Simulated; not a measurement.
# Electrostatic potential of BiAlO₃ (001), BiO below and AlO₂ above, 1 units

A slab of BiAlO₃ (001), BiO below and AlO₂ above, 1 units between vacuum on both sides (PBE, 10 × 10 k-points in the plane). The curve is the electrostatic potential energy of an electron, averaged over planes parallel to the surface; zero is the valence edge.

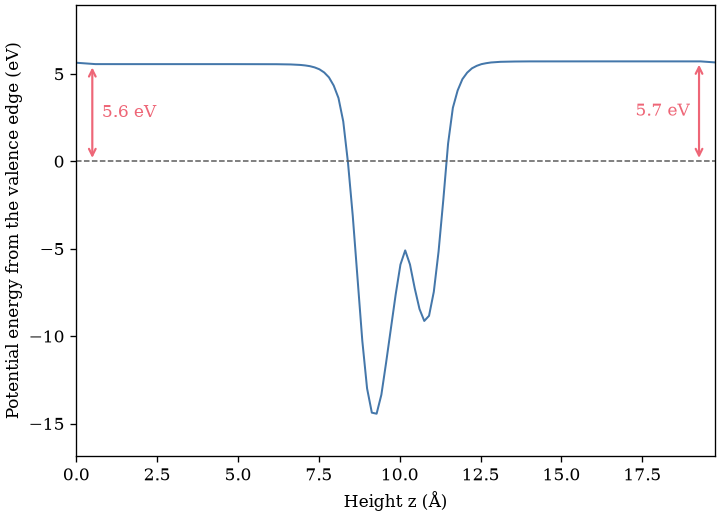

Away from the slab the potential is flat, and its height above the valence edge is the ionisation energy: 5.7 eV on the upper face and 5.6 eV on the lower one. The difference of 0.1 eV is the step that the slab's dipole makes between its two sides. Near the atoms the curve depends on how their cores are smoothed; only its flat parts count here. PBE puts the valence edge too high as a rule, so measured ionisation energies tend to be larger.

Unless a measurement is named, the values are calculated.

Cost of the run (relaxation of atoms and DOS, PBE, AlBiO3, 5 atoms, k-mesh 10×10×1, cutoff 420 eV): 32 s of wall time on 4 threads of Arm Neoverse V1, shared host.
